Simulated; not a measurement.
```xyz
7
charge -1, multiplicity 1
O    -0.9568    1.1789    0.1670
C     0.3049    0.6297    0.4258
C     0.5190   -0.7574    0.0713
S     0.5166   -0.3783    1.9539
H    -1.4553    0.3890   -0.0929
H     1.0547    1.4184    0.3393
H     1.5736   -0.9316   -0.1851
```

What structure does this define?

It has 7 atoms: 2 carbon, 3 hydrogen, 1 oxygen and 1 sulfur (C₂H₃OS⁻). The point group is C1. Coordination, clear cases only: 1 O bent; 1 C trigonal pyramidal.

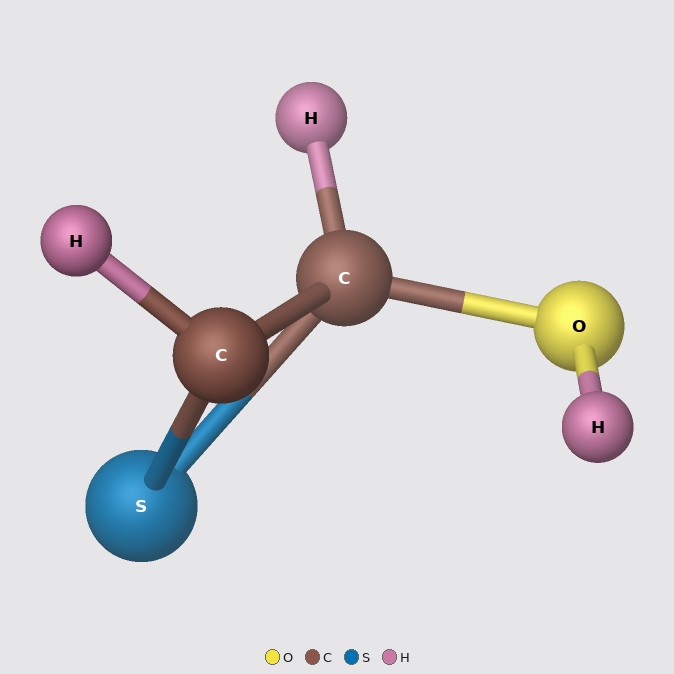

(Drawn from a calculation with the program.)

The PBE0-D4/def2-TZVPPD run behind this (7 atoms in its input) needed 3.2 s on 2 threads of Arm Neoverse V2. The host was shared, and the program was a development build.
